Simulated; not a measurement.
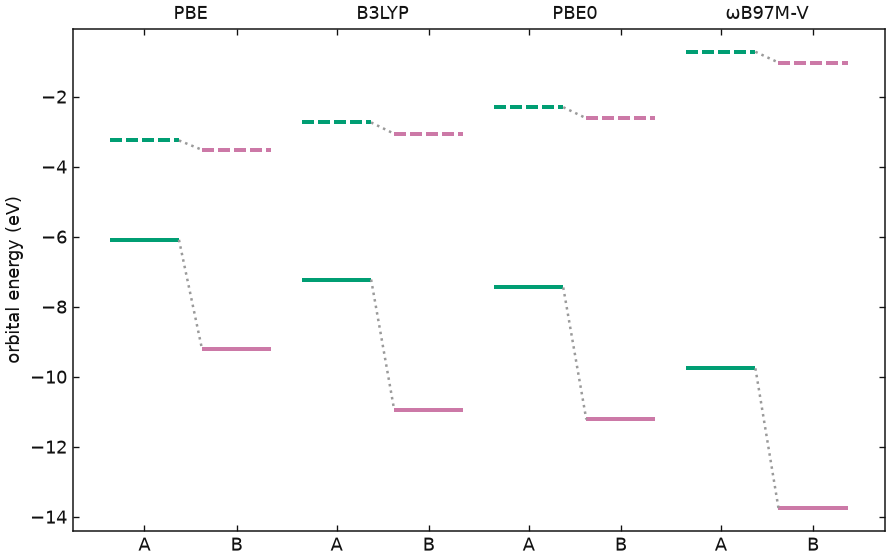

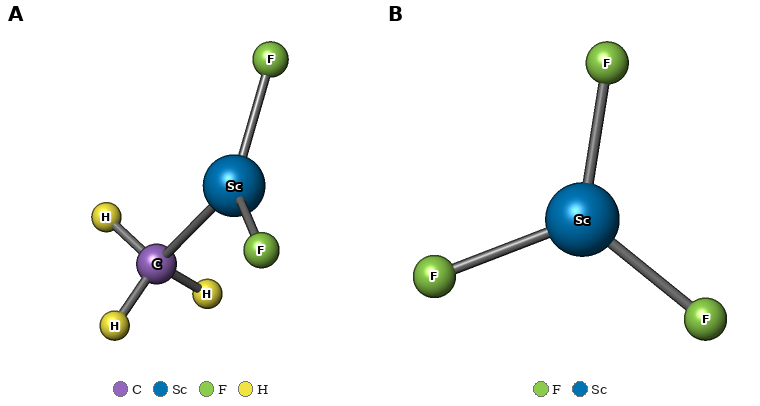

One change: A, CH₃F₂Sc (SMILES [CH3][Sc]([F])[F]), becomes B, ScF₃ (SMILES [F][Sc]([F])[F]). CH₃ on Sc is replaced by F. HOMO (solid) and LUMO (dashed) computed in def2-TZVPP at PBE0-D4/def2-TZVP geometries, both minima by their frequencies, gas phase.

What does the change do to HOMO and LUMO?

Answer. PBE: the HOMO falls by 3.12 eV, the LUMO falls by 0.27 eV, and the separation goes from 2.84 to 5.69 eV. B3LYP: the HOMO falls by 3.72 eV, the LUMO falls by 0.32 eV, and the separation goes from 4.49 to 7.88 eV. PBE0: the HOMO falls by 3.77 eV, the LUMO falls by 0.32 eV, and the separation goes from 5.15 to 8.60 eV. ωB97M-V: the HOMO falls by 3.99 eV, the LUMO falls by 0.31 eV, and the separation goes from 9.04 to 12.72 eV.

Do the functionals agree on the effect?

Answer. They agree on the direction for both levels; the HOMO shift lies between −3.99 and −3.12 eV and the LUMO shift between −0.32 and −0.27 eV, while the separations themselves differ by up to 7.0 eV between functionals.
